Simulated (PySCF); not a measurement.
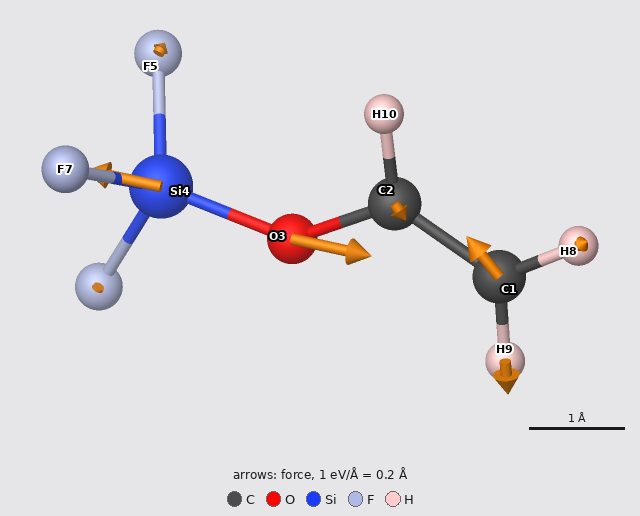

Starting geometry of C₂H₃F₃OSi with the computed forces as orange arrows. A ball-and-stick model, seen from a free direction.

The start comes from GFN2-xTB. Its atoms were then displaced at random by about 0.01 Å.

These are results of PBE0-D3(BJ)/def2-SVP geometry optimisation, gas phase in PySCF, not measurements. 

**What follows when this structure is relaxed?**

It isn't relaxed: the largest force vector, on the O atom, is 4.55 eV/Å. The final displacements have little in common with the starting forces (cosine between the two patterns 0.02). After 17 geometry steps the energy has fallen by 0.305 eV. An H atom moves most after the best rigid fit: 0.80 Å. By element the largest moves are H 0.80 Å, F 0.63 Å, C 0.23 Å, O 0.21 Å, Si 0.09 Å. Some distances before and after: O–Si 1.531 → 1.622 Å, C–H 1.043 → 1.092 Å, C–C 1.347 → 1.328 Å, C–H 1.071 → 1.090 Å. Among the angles between lasting bonds that change: C–O–Si 137.8° → 129.7°, O–Si–F 115.3° → 110.0°, O–Si–F 116.6° → 111.6°. Among other motions, groups turn about O–Si by about 40°. The run took 98 s on 1 thread of Arm Neoverse V1 (shared host).
